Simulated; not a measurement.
# Mg2Zr3: one candidate of a structure search, part 3 of 3

Where does this trial cell of Mg2Zr3 go when cell and atoms are let free?

DFT PBE, scalar-relativistic, plane waves, PAW. Earlier steps stand in the parts before.

### Step 4. Spin check on a coarse mesh

Input file input.yaml:

```yaml
crystal:
  lattice:
    - [5.6268456304, 0.0, 0.0]
    - [0.0, 5.6268456304, 0.0]
    - [0.0, 0.0, 7.5789606429]
  atoms:
    - { symbol: Mg, position: [0.0, 0.5, 0.0] }
    - { symbol: Mg, position: [0.5, 0.0, 0.0] }
    - { symbol: Zr, position: [0.0, 0.0, 0.0], spin: 1.0 }
    - { symbol: Zr, position: [0.0, 0.0, 0.3226187668], spin: 1.0 }
    - { symbol: Zr, position: [0.0, 0.0, 0.6773812332], spin: 1.0 }
basis:
  ecutwfc: 420
kpoints:
  mp_grid: { grid: [4, 4, 2] }
hamiltonian:
  xc: pbe
scf:
  occupations: { method: gaussian, width: 0.1 }
  lower_state_search: "off"
output:
  forces: true
  stress: true
  eigenvalues: true
  populations: true
magnetization:
  spin_polarized: true
```

Command:

```sh
> dft run input.yaml --threads 1 --pin off --max-ram 2560MiB --backend cpu --events-out ev --progress --plain --runs-dir out
```

Output, shortened:

```text
[...]
SCF converged after 21 iterations
Magnetization: 1.2274 μB (28.6137 up, 27.3863 down)
Absolute magnetization: 1.2670 μB (∫|ρ↑−ρ↓|, with the PAW one-centre terms)
Spin contamination: 0.0419 ħ² per cell (⟨S²⟩ above its minimum at these occupations)
[...]
        0.000000       0.115917       0.000000
        0.000000       0.000000       0.880446
  P = ⅓ Tr σ = 0.3708 GPa (3.708 kbar)
--- Band table (eV; the first three rows and the last of 24) ---
[...]
--- Löwdin populations: 5 sites ---
  site symbol       q [e]    m [muB]
     0     Mg      9.2122    -0.0049
     1     Mg      9.2122    -0.0049
     2     Zr     12.9256     0.0642
     3     Zr     12.0097     0.5372
     4     Zr     12.0097     0.5372
  spilling = 0.011261 (of n_electrons = 56.000000)
```

Wall time 24 s (1 thread of Arm Neoverse V1, shared host); peak memory 0.56 GiB.

Per atom:

| atom | moment in the atom's sphere (μB) | Löwdin electrons |
| --- | --- | --- |
| Mg1 | 0.00 | 9.21 |
| Mg2 | 0.00 | 9.21 |
| Zr3 | 0.03 | 12.93 |
| Zr4 | 0.23 | 12.01 |
| Zr5 | 0.23 | 12.01 |

The Löwdin counts miss 0.63 of the 56 electrons, which the atomic orbitals do not span, so they are no charges.

The same cell is solved with trial moments on Zr. The largest site moment that stays is 0.23 μB and the cell's total 1.23 μB. The workflow keeps spin only above 0.25 μB on a site, so the next run goes without spin, although a moment survived, so a magnetic state may lie a little lower.

### Step 5. Full relaxation

The end of the coarse run is made exact in the group found at a tolerance of 0.06 Å and reduced to its primitive cell.

Input file input.yaml:

```yaml
crystal:
  lattice:
    - [5.6268456304, 0.0, 0.0]
    - [0.0, 5.6268456304, 0.0]
    - [0.0, 0.0, 7.5789606429]
  atoms:
    - { symbol: Mg, position: [0.0, 0.5, 0.0] }
    - { symbol: Mg, position: [0.5, 0.0, 0.0] }
    - { symbol: Zr, position: [0.0, 0.0, 0.0] }
    - { symbol: Zr, position: [0.0, 0.0, 0.3226187668] }
    - { symbol: Zr, position: [0.0, 0.0, 0.6773812332] }
basis:
  ecutwfc: 420
kpoints:
  mp_grid: { grid: [8, 8, 6] }
hamiltonian:
  xc: pbe
scf:
  occupations: { method: gaussian, width: 0.1 }
output:
  forces: true
  stress: true
  eigenvalues: true
  write_density: true
  write_potential: true
  elf: true
  volumetric_format: npy
relax:
  adjacent_minimum: "off"
  f_tol: 0.01
  max_steps: 80
  cell: { stress_tol: 0.05 }
```

Command:

```sh
> dft run input.yaml --threads 1 --pin off --max-ram 2560MiB --backend cpu --events-out ev --progress --plain --runs-dir out
```

Output:

```text
Warning: RAYON_NUM_THREADS=1 ignored (pool sized by the plan → 1); use --threads N
[... 9 set-up lines as earlier in the session ...]
Crystal: 5 atoms, lattice volume = 239.960 Å³
Basis set: ecut = 420 eV, 4725 PW (Γ), exchange–correlation on 80×80×108 points (8 copies of the dense FFT grid, shifted against one another)
Bands: 34, of which v1, the nominal top of the filled ones, is band 28 counted from 1 (27 counted from 0)
[... 1 set-up line as earlier in the session ...]
Space group: P4/mmm (ITA 123), of the structure as read, at distance tolerance 6.2e-5 Å
k-points: 60 of 384
[... 8 set-up lines as earlier in the session ...]
SCF iter   1: F=—  HF=-16390.033891 eV  |F-HF|=—  |Δ(HF+E_count)|=         —  Δρ=9.17e-3  dr2=6.84e-1  ethr=1.77e-3  ⟨swp⟩=6.0  Hψ=8810  notcnv=0
preconditioner: auto → LDOS  [metal: Δε(μ)=0.007 eV  Ē_g=2.127 eV  σ=0.100 eV  W_gap=0.04  n_scr=36 (ndim 8)  ℏωp=9.6 eV  f_vac=0.219  D(μ)=9.18/eV (n_scr^D=82)  β→1.0]
SCF iter   2: F=—  HF=-16389.927406 eV  |F-HF|=—  |Δ(HF+E_count)|=   1.06e-1  Δρ=4.24e-3  dr2=4.78e-2  ethr=1.22e-3  ⟨swp⟩=2.1  Hψ=3247  notcnv=0  defer=5
SCF iter   3: F=—  HF=-16389.934527 eV  |F-HF|=—  |Δ(HF+E_count)|=   7.12e-3  Δρ=1.75e-3  dr2=2.04e-2  ethr=8.54e-5  ⟨swp⟩=2.0  Hψ=3929  notcnv=0  defer=5
SCF iter   4: F=—  HF=-16389.932814 eV  |F-HF|=—  |Δ(HF+E_count)|=   1.71e-3  Δρ=6.64e-4  dr2=4.27e-3  ethr=3.64e-5  ⟨swp⟩=1.9  Hψ=2230  notcnv=0  defer=5
SCF iter   5: F=—  HF=-16389.932655 eV  |F-HF|=—  |Δ(HF+E_count)|=   1.59e-4  Δρ=1.99e-4  dr2=2.96e-4  ethr=7.63e-6  ⟨swp⟩=2.0  Hψ=2532  notcnv=0  defer=5
SCF iter   6: F=—  HF=-16389.932709 eV  |F-HF|=—  |Δ(HF+E_count)|=   5.44e-5  Δρ=1.21e-4  dr2=1.09e-4  ethr=5.29e-7  ⟨swp⟩=2.0  Hψ=3080  notcnv=0  defer=5
SCF iter   7: F=—  HF=-16389.932698 eV  |F-HF|=—  |Δ(HF+E_count)|=   1.16e-5  Δρ=2.69e-5  dr2=3.72e-6  ethr=1.94e-7  ⟨swp⟩=2.0  Hψ=2925  notcnv=0  defer=5
SCF iter   8: F=—  HF=-16389.932651 eV  |F-HF|=—  |Δ(HF+E_count)|=   4.67e-5  Δρ=1.42e-5  dr2=1.50e-6  ethr=6.65e-9  ⟨swp⟩=2.0  Hψ=2652  notcnv=0  defer=5
SCF iter   9: F=-16389.932651 eV  HF=-16389.932651 eV  |F-HF|=1.42e-8  |Δ(HF+E_count)|=   3.71e-7  Δρ=4.16e-6  dr2=6.86e-8  ethr=1.79e-10  ⟨swp⟩=8.9  Hψ=15190  notcnv=0
the search or the solves at the SCF's close seem to have found levels that the self-consistency loop had missed (the run counts 1). By its estimate they hold under 1e-12 electrons; where the run keeps them, the occupations were computed again with them
SCF 1 converged in 9 iterations: F = -16389.932651 eV  dr2 = 6.86e-8
relax step   1: F+E_penalty+E_count = -16389.93265123 eV  Δ(F+E_penalty+E_count) = +0.000e0 eV  max|allowed force component| = 7.331e-2 eV/Å  Δτ_max = 0.0000 Å  P = +0.168 GPa  Ω = 239.960 Å³  (9 SCF iters, dr2 threshold 1.00e-7 eV, accepted)
Crystal: 5 atoms, lattice volume = 242.231 Å³
Basis set: ecut = 420 eV, 4749 PW (Γ), exchange–correlation on 80×80×108 points (8 copies of the dense FFT grid, shifted against one another)
[... 2 set-up lines as earlier in the session ...]
iter 1 solved again at ethr=5.32e-6 eV; its pass at ethr=3.10e-3 eV (dr2=2.98e-3 eV) is discarded
SCF iter   1: F=—  HF=-16389.936457 eV  |F-HF|=—  |Δ(HF+E_count)|=         —  Δρ=7.37e-4  dr2=2.58e-3  ethr=5.32e-6  ⟨swp⟩=2.0  Hψ=9818  notcnv=0
preconditioner: auto → LDOS  [metal: Δε(μ)=0.008 eV  Ē_g=2.100 eV  σ=0.100 eV  W_gap=0.04  n_scr=36 (ndim 8)  ℏωp=9.5 eV  f_vac=0.186  D(μ)=9.69/eV (n_scr^D=82)  β→1.0]
SCF iter   2: F=—  HF=-16389.936231 eV  |F-HF|=—  |Δ(HF+E_count)|=   2.25e-4  Δρ=4.82e-4  dr2=1.30e-3  ethr=4.62e-6  ⟨swp⟩=2.2  Hψ=2807  notcnv=0
SCF iter   3: F=—  HF=-16389.936108 eV  |F-HF|=—  |Δ(HF+E_count)|=   1.24e-4  Δρ=1.19e-4  dr2=1.19e-4  ethr=2.32e-6  ⟨swp⟩=2.0  Hψ=2453  notcnv=0
SCF iter   4: F=—  HF=-16389.936056 eV  |F-HF|=—  |Δ(HF+E_count)|=   5.13e-5  Δρ=5.56e-5  dr2=1.84e-5  ethr=2.13e-7  ⟨swp⟩=2.0  Hψ=3055  notcnv=0
SCF iter   5: F=—  HF=-16389.936055 eV  |F-HF|=—  |Δ(HF+E_count)|=   1.53e-6  Δρ=2.05e-5  dr2=2.69e-6  ethr=3.29e-8  ⟨swp⟩=2.0  Hψ=2978  notcnv=0
SCF iter   6: F=-16389.936055 eV  HF=-16389.936055 eV  |F-HF|=7.66e-8  |Δ(HF+E_count)|=   1.61e-7  Δρ=5.49e-6  dr2=2.01e-7  ethr=6.00e-10  ⟨swp⟩=7.6  Hψ=14674  notcnv=0
SCF 2 converged in 6 iterations: F = -16389.936055 eV  dr2 = 2.01e-7
relax step   2: F+E_penalty+E_count = -16389.93605497 eV  Δ(F+E_penalty+E_count) = -3.404e-3 eV  max|allowed force component| = 1.723e-3 eV/Å  Δτ_max = 0.0061 Å  P = +0.085 GPa  Ω = 242.231 Å³  energy of the carried Pulay correction = -9.777e-5 eV  (6 SCF iters, dr2 threshold 3.36e-7 eV, accepted)
Crystal: 5 atoms, lattice volume = 244.227 Å³
Basis set: ecut = 420 eV, 4781 PW (Γ), exchange–correlation on 80×80×108 points (8 copies of the dense FFT grid, shifted against one another)
iter 1 solved again at ethr=1.13e-5 eV; its pass at ethr=3.10e-3 eV (dr2=6.34e-3 eV) is discarded
SCF iter   1: F=—  HF=-16389.937490 eV  |F-HF|=—  |Δ(HF+E_count)|=         —  Δρ=6.81e-4  dr2=6.27e-3  ethr=1.13e-5  ⟨swp⟩=2.2  Hψ=9626  notcnv=0
preconditioner: auto → LDOS  [metal: Δε(μ)=0.002 eV  Ē_g=2.090 eV  σ=0.100 eV  W_gap=0.01  n_scr=36 (ndim 8)  ℏωp=9.5 eV  f_vac=0.190  D(μ)=9.83/eV (n_scr^D=82)  β→1.0]
SCF iter   2: F=—  HF=-16389.937010 eV  |F-HF|=—  |Δ(HF+E_count)|=   4.80e-4  Δρ=2.60e-4  dr2=2.41e-4  ethr=1.12e-5  ⟨swp⟩=2.0  Hψ=2382  notcnv=0
SCF iter   3: F=—  HF=-16389.937055 eV  |F-HF|=—  |Δ(HF+E_count)|=   4.56e-5  Δρ=2.49e-4  dr2=6.22e-4  ethr=4.31e-7  ⟨swp⟩=2.0  Hψ=3275  notcnv=0
SCF iter   4: F=—  HF=-16389.936995 eV  |F-HF|=—  |Δ(HF+E_count)|=   6.05e-5  Δρ=5.61e-5  dr2=1.29e-5  ethr=4.31e-7  ⟨swp⟩=2.0  Hψ=3052  notcnv=0
SCF iter   5: F=—  HF=-16389.936964 eV  |F-HF|=—  |Δ(HF+E_count)|=   3.07e-5  Δρ=1.65e-5  dr2=6.31e-7  ethr=2.31e-8  ⟨swp⟩=2.0  Hψ=3069  notcnv=0
SCF iter   6: F=—  HF=-16389.936964 eV  |F-HF|=—  |Δ(HF+E_count)|=   7.65e-8  Δρ=4.95e-6  dr2=1.03e-7  ethr=1.13e-9  ⟨swp⟩=2.0  Hψ=3109  notcnv=0
SCF iter   7: F=-16389.936964 eV  HF=-16389.936964 eV  |F-HF|=1.91e-9  |Δ(HF+E_count)|=   2.61e-8  Δρ=1.24e-6  dr2=6.78e-9  ethr=9.25e-11  ⟨swp⟩=8.6  Hψ=13029  notcnv=0
SCF 3 converged in 7 iterations: F = -16389.936964 eV  dr2 = 6.78e-9
relax step   3: F+E_penalty+E_count = -16389.93696416 eV  Δ(F+E_penalty+E_count) = -9.092e-4 eV  max|allowed force component| = 9.772e-4 eV/Å  Δτ_max = 0.0003 Å  P = +0.014 GPa  Ω = 244.227 Å³  energy of the carried Pulay correction = -1.830e-4 eV  (7 SCF iters, dr2 threshold 5.18e-8 eV, accepted)
Initial wavefunctions: pseudopotential atomic-orbital guess (no wavefunctions were taken with the density)
iter 1 solved again at ethr=1.65e-6 eV; its pass at ethr=3.10e-3 eV (dr2=9.25e-4 eV) is discarded
SCF iter   1: F=—  HF=-16389.937043 eV  |F-HF|=—  |Δ(HF+E_count)|=         —  Δρ=2.27e-5  dr2=7.82e-8  ethr=1.65e-6  ⟨swp⟩=3.1  Hψ=13579  notcnv=0
eigensolver tolerance schedule: the retry pair's looser diagonalisation over-reported the residual by 11816.41 of it (diagonalisation noise at an unbounded share of the residual, at the tolerance the schedule requests for it); recorded, not acted on — ethr = c·dr2/N_el stays at c = 1.0e-1
preconditioner: auto → LDOS  [metal: Δε(μ)=0.002 eV  Ē_g=2.091 eV  σ=0.100 eV  W_gap=0.01  n_scr=36 (ndim 8)  ℏωp=9.5 eV  f_vac=0.189  D(μ)=9.73/eV (n_scr^D=82)  β→1.0]
SCF iter   2: F=—  HF=-16389.937133 eV  |F-HF|=—  |Δ(HF+E_count)|=   8.95e-5  Δρ=3.06e-6  dr2=2.28e-8  ethr=1.40e-10  ⟨swp⟩=3.2  Hψ=4875  notcnv=0
SCF iter   3: F=—  HF=-16389.937132 eV  |F-HF|=—  |Δ(HF+E_count)|=   4.28e-8  Δρ=1.15e-6  dr2=8.66e-9  ethr=4.07e-11  ⟨swp⟩=2.0  Hψ=3093  notcnv=0
SCF iter   4: F=—  HF=-16389.937133 eV  |F-HF|=—  |Δ(HF+E_count)|=   4.48e-8  Δρ=3.78e-7  dr2=9.38e-10  ethr=1.55e-11  ⟨swp⟩=2.0  Hψ=2484  notcnv=0
SCF iter   5: F=—  HF=-16389.937133 eV  |F-HF|=—  |Δ(HF+E_count)|=   1.07e-9  Δρ=2.30e-7  dr2=3.09e-10  ethr=1.67e-12  ⟨swp⟩=2.0  Hψ=2995  notcnv=0
SCF iter   6: F=-16389.937133 eV  HF=-16389.937133 eV  |F-HF|=0.00e0  |Δ(HF+E_count)|=  1.89e-10  Δρ=5.63e-8  dr2=2.73e-11  ethr=1.00e-12  ⟨swp⟩=5.3  Hψ=10992  notcnv=0
SCF 4 converged in 6 iterations: F = -16389.937133 eV  dr2 = 2.73e-11
relax step   4: F+E_penalty+E_count = -16389.93713252 eV  Δ(F+E_penalty+E_count) = -1.684e-4 eV  max|allowed force component| = 9.347e-4 eV/Å  Δτ_max = 0.0000 Å  P = +0.014 GPa  Ω = 244.227 Å³  stress off target by 3.41e-2 GPa  SCF on the basis re-selected at this cell (its energy is not comparable with the rows above)  (6 SCF iters)
basis re-selected at this cell: Δ(F+E_penalty+E_count) = -1.684e-4 eV, ΔP = +0.000 GPa vs the last step (what re-selecting the basis moved, of the pressure what is left beyond the Pulay correction that the steps carried, after the strain that the cell walked since its last selection, with what the two solves' SCF thresholds leave and, on support functions, any second-order correction that the steps lacked; it is no measure of the basis error at this ecutwfc). This SCF's stress stands 3.41e-2 GPa from its target on what of the cell is left free (relax.cell.stress_tol is 5.00e-2 GPa) and its largest allowed force component is 9.35e-4 eV/Å (relax.f_tol is 1.00e-2 eV/Å): within both
SCF converged after 6 iterations
Free energy (F): -16389.937133 eV
Harris-Foulkes:  -16389.937133 eV  (|F-HF|=0.00e0)
Internal energy: -16389.888500 eV  (E = F + TS)
E sigma→0 (E₀):  -16389.912816 eV
Entropy (-TS):   -0.048632 eV (-9.726 meV/atom)
Fermi energy:    3.059512 eV
--- Per-component energies (eV) ---
  E_band       = -1439.623267
  E_kinetic    = 1148.668719
  E_local      = -8623.241622  (includes V_loc(G=0)·N_el)
  E_nonlocal   = 442.368157
  E_hartree    = 3266.025884
  E_xc         = -534.333095
  E_vxc        = -636.295544  (∫ρ·V_xc dr)
  E_paw        = -9451.061258  (= ΣΔE_a)
  E_vpaw       = -303.175149  (= ΣTr[D̂ρ^β])
  E_aug_tail   = 0.000072  (compensation charges beyond the density's cutoff)
  E_ewald      = -2638.315356
  E_smearing   = -0.048632  (= −TS)
  E_closure    = 0.000000  (closes the sum)
  Σ components = -16389.937133   (vs F -16389.937133, Δ=0.00e0)
--- Forces (eV/Å), atoms counted from 1 ---
  atom   1  Mg     0.00000000    -0.00000000     0.00000000
  atom   2  Mg     0.00000000    -0.00000000     0.00000000
  atom   3  Zr     0.00000000     0.00000000     0.00000000
  atom   4  Zr     0.00000000     0.00000000     0.00093470
  atom   5  Zr     0.00000000     0.00000000    -0.00093470
  max |Σ_I F_I| component: 1.08e-19 eV/Å
--- Stress (GPa, compression-positive) ---
        0.003935       0.000000       0.000000
        0.000000       0.003935       0.000000
        0.000000       0.000000       0.034072
  P = ⅓ Tr σ = 0.0140 GPa (0.140 kbar)
--- Band table (eV; the first three rows and the last of 60) ---
  k-point 0: bands = ["-72.7196", "-72.7195", "-46.2672", "-46.0782", "-44.7690", "-39.4886", "-39.4886", "-39.4787", "-39.4787", "-39.4675", "-39.4673", "-24.8595", "-24.6157", "-24.3927", "-24.3927", "-24.2348", "-24.2348", "-22.9236", "-22.9236", "-21.8395", "-0.7925", "1.0813", "1.5110", "2.2149", "2.2149", "2.4426", "2.4426", "2.4937", "2.8180", "3.2616", "3.8719", "4.1135", "4.3410", "4.3410"]
  k-point 1: bands = ["-72.7196", "-72.7195", "-46.2586", "-46.0886", "-44.7670", "-39.4886", "-39.4886", "-39.4787", "-39.4787", "-39.4675", "-39.4673", "-25.1263", "-24.3869", "-24.3869", "-24.2670", "-24.2417", "-24.2417", "-22.9225", "-22.9225", "-21.9298", "-0.7481", "1.2449", "1.5368", "1.8579", "1.8579", "2.0824", "2.8795", "2.8795", "3.3054", "3.4360", "3.5352", "4.3695", "4.4009", "4.4009"]
  k-point 2: bands = ["-72.7196", "-72.7195", "-46.2374", "-46.1133", "-44.7631", "-39.4886", "-39.4886", "-39.4787", "-39.4787", "-39.4675", "-39.4673", "-25.3587", "-24.3731", "-24.3731", "-24.2575", "-24.2575", "-23.8345", "-22.9204", "-22.9204", "-22.1468", "-0.6565", "1.3333", "1.5662", "1.5662", "1.5941", "2.2438", "3.2130", "3.3185", "3.3185", "3.4261", "4.0566", "4.2165", "4.6042", "4.6042"]
  k-point 59: bands = ["-72.7196", "-72.7196", "-46.2229", "-46.1296", "-44.7619", "-39.4891", "-39.4881", "-39.4779", "-39.4776", "-39.4674", "-39.4674", "-25.4400", "-24.3650", "-24.3650", "-24.2675", "-24.2675", "-23.6206", "-22.9237", "-22.9237", "-22.2878", "1.3198", "1.3198", "1.4639", "1.4639", "1.5513", "2.2970", "2.5263", "3.1985", "3.3369", "3.3747", "3.4312", "3.4312", "3.5268", "3.9374"]
--- Relaxed structure (3 steps of the walk, 3 accepted, 1 SCFs on fresh bases) ---
  F+E_penalty+E_count = -16389.93713252 eV   max|allowed force component| = 9.347e-4 eV/Å   (the final SCF, on the basis selected at the relaxed cell)
  cell:  # Å, volume = 244.2272 Å³
    - [5.6782201555272485, 0.0, 0.0]
    - [0.0, 5.6782201555272485, 0.0]
    - [0.0, 0.0, 7.574770658085042]
  atoms:
    - { symbol: Mg, position: [1.1531734194879199e-36, 0.5, -2.2888672440882813e-20] }
    - { symbol: Mg, position: [0.5, 9.191962039396462e-38, -2.2888672440882813e-20] }
    - { symbol: Zr, position: [-2.674025320551698e-37, -8.356329126724057e-39, -2.2888672440882813e-20] }
    - { symbol: Zr, position: [-3.802129752659446e-37, -8.356329126724057e-39, 0.32185720731781664] }
    - { symbol: Zr, position: [-4.4706360827973704e-37, 5.849430388706839e-38, 0.6781427926821832] }
```

Wall time 1.9 min (1 thread of Arm Neoverse V1, shared host); peak memory 0.67 GiB.

The steps of the relaxation:

```csv
step,E - E(step 1) (eV/cell),largest force component (eV/Å),pressure (GPa),volume (Å³)
1,0.0000,0.0733,0.17,239.96
2,-0.0034,0.0017,0.09,242.23
3,-0.0043,0.0010,0.01,244.23
4,-0.0045,0.0009,0.01,244.23
```

Step 1 is the start. Step 4 repeats the geometry before it on a plane-wave basis chosen anew for that cell, so its energy need not be comparable with the rows above.

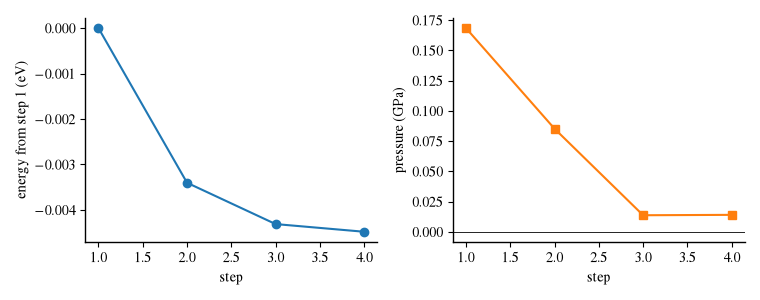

Energy and pressure along the relaxation.

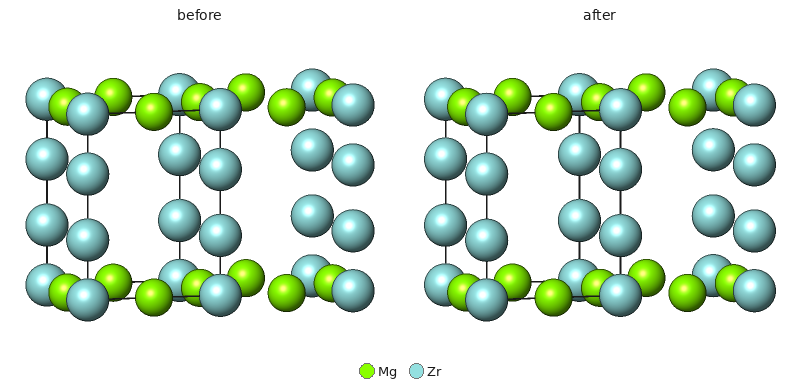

Before and after, at one scale. The change is too small to see at this scale.

|  | before | after | change |
| --- | --- | --- | --- |
| a (Å) | 5.627 | 5.678 | +0.9 % |
| b (Å) | 5.627 | 5.678 | +0.9 % |
| c (Å) | 7.579 | 7.575 | -0.1 % |
| volume (Å³/atom) | 47.99 | 48.85 | +1.8 % |
| shortest distance (Å) | 2.445 | 2.438 | -0.3 % |
| space group (0.01 Å) | P4/mmm | P4/mmm | same |

Forces and stress were held to the start's 16 operations: a distortion of lower symmetry was not tested.

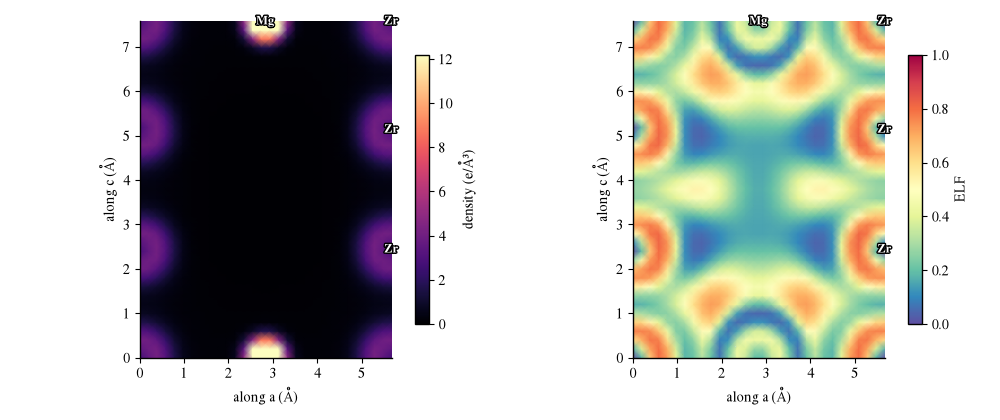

Density (left) and ELF (right) in a lattice plane of the grid's cell (edges 5.68 and 7.57 Å, at 0.000 of the third edge), which holds Mg and Zr. Only atoms in the plane are labelled; the density scale stops at 12.18 e/Å³. Both are smooth fields of the valence electrons: close to the nuclei they are not physical.

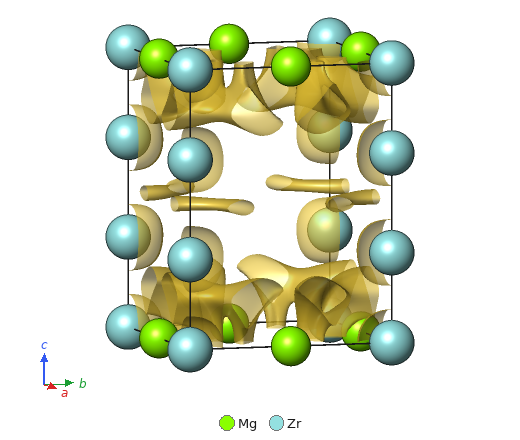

Surface of ELF = 0.48, drawn in one cell.

Maxima of ELF outside the ion cores: 0.72 beside Mg, off the lines to its neighbours, 1.6 Å from Mg; 0.54 between the atoms, 1.9 Å from Zr.

### Step 6. Results

The summary covers parts 1 to 3. Changes of volume or cell count from the first structure of part 1.

| quantity | value |
| --- | --- |
| symmetry at the end (tolerance 0.05 Å) | space group P4/mmm (No. 123) |
| conventional cell | a = 5.678 Å, b = 5.678 Å, c = 7.575 Å, α = 90.00°, β = 90.00°, γ = 90.00° |
| volume | 48.85 Å³/atom |
| energy over the elements | +1.84 eV/atom |
| gap on the mesh | none (metal) |

**Reading.** The space group P4/mmm (No. 123) is kept, and the volume per atom grows by 161.1 % from the first guess. With a positive formation energy it can't be a ground state. No finished test with a distortion of lower symmetry is shown, so the end may be a saddle point. Other magnetic orders were not searched.
